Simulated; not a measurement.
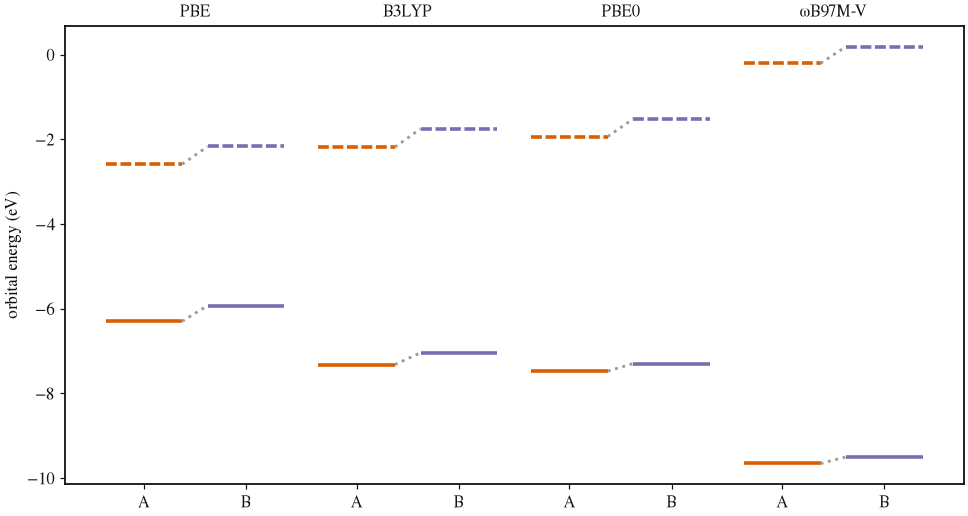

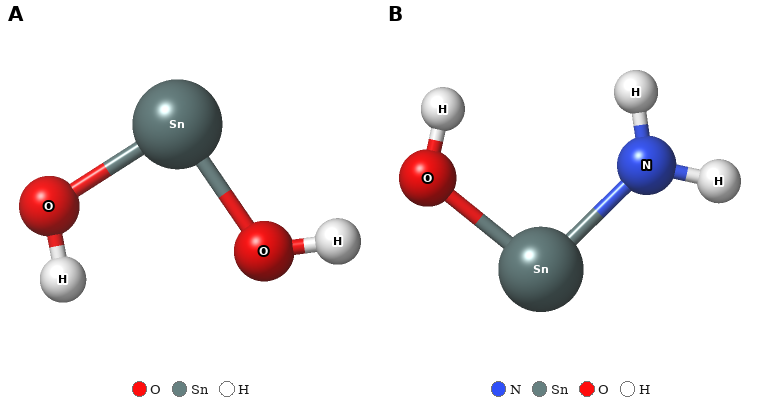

One change: A, SnH₂O₂ (SMILES [OH][Sn][OH]), becomes B, SnNH₃O (SMILES [NH2][Sn][OH]). OH on Sn is replaced by NH₂. HOMO (solid) and LUMO (dashed) computed in def2-TZVPP at PBE0-D4/def2-TZVP geometries, both minima by their frequencies, gas phase. Empty levels above zero depend strongly on the basis.

**What does the change do to HOMO and LUMO?**

PBE: the HOMO rises by 0.37 eV, the LUMO rises by 0.42 eV, and the separation goes from 3.71 to 3.76 eV. B3LYP: the HOMO rises by 0.28 eV, the LUMO rises by 0.43 eV, and the separation goes from 5.14 to 5.29 eV. PBE0: the HOMO rises by 0.18 eV, the LUMO rises by 0.42 eV, and the separation goes from 5.54 to 5.78 eV. ωB97M-V: the HOMO rises by 0.16 eV, the LUMO rises by 0.39 eV, and the separation goes from 9.45 to 9.69 eV.

**Do the functionals agree on the effect?**

They agree on the direction for both levels; the HOMO shift lies between 0.16 and 0.37 eV and the LUMO shift between 0.39 and 0.43 eV, while the separations themselves differ by up to 5.9 eV between functionals.

Known limits of this run: core potentials past krypton; spin-orbit coupling is left out, and with Sn it can shift these values.
